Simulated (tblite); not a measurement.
# Run report: C3H10ClGaS, relaxed scan

The run: relaxed scan of C3H10ClGaS. Method and program: GFN2-xTB relaxed scan under a harmonic restraint, gas phase (tblite 0.8.0).

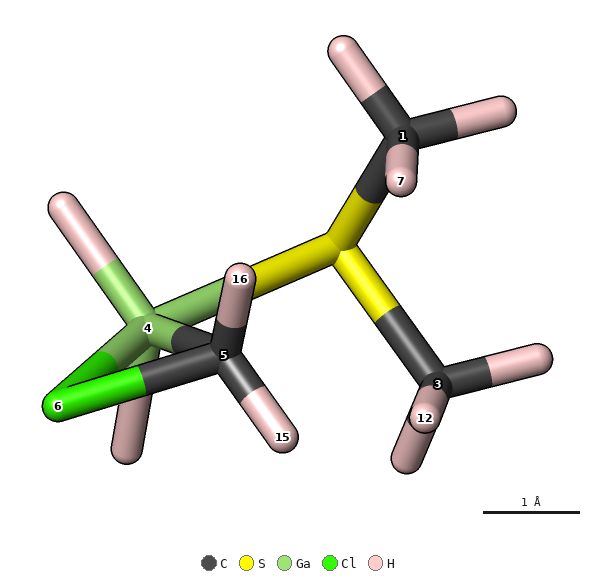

Figure 1. The input geometry (stick view, seen at a tilt; atoms are numbered from 1 in the order of the input). Sticks mark near contacts. Bond lengths as drawn: Cl–Ga 2.44 Å, C–Cl 1.83 Å, C–Ga 2.02 Å, C–H 1.09 Å, C–S 1.81 Å, Ga–H 1.54 Å and Ga–S 2.58 Å.

### Input
```
{"job": {"xc": "GFN2-xTB", "basis": "xTB", "coordinate": [["t", [3, 0, 2, 1], 0.3333333333333333], ["t", [0, 2, 3, 1], 0.3333333333333333], ["t", [2, 3, 0, 1], 0.3333333333333333]], "kind": "drive"}, "charge": 0, "multiplicity": 1}
C     -1.483866     1.189560     0.614869
S     -1.437608    -0.622564     0.554265
C     -1.341093    -0.868156    -1.239419
Ga     1.096775    -0.894764     0.946335
C      1.925584     0.536565    -0.212665
Cl     3.408859    -0.260863     0.511537
H     -0.631481     1.599521     0.075403
H     -2.419974     1.532355     0.184314
H     -1.431943     1.471249     1.663185
H     -2.229820    -0.449455    -1.701812
H     -1.304970    -1.941284    -1.407162
H     -0.438292    -0.399113    -1.630856
H      1.062760    -0.612163     2.457827
H      1.152600    -2.332097     0.396261
H      2.064163     0.471144    -1.294472
H      2.000706     1.589008     0.070979
```

The first line tells a small driver script what to run in tblite; the rest is the geometry in Å.

Run as:
```bash
OMP_NUM_THREADS=1 python <driver script> task.json out
```

### The program's output
```
point  coordinate     E/eV
  0     49.200     -557.87219
  1     57.100     -557.69768
```

### Key numbers

| quantity | value |
| --- | --- |
| outcome | converged |
| hardware | 1 CPU thread, shared host |
| wall time | 0.81 s |
| peak memory | 0.18 GiB |

Hardware used: one thread of Arm Neoverse N1. The machine was shared with other jobs.
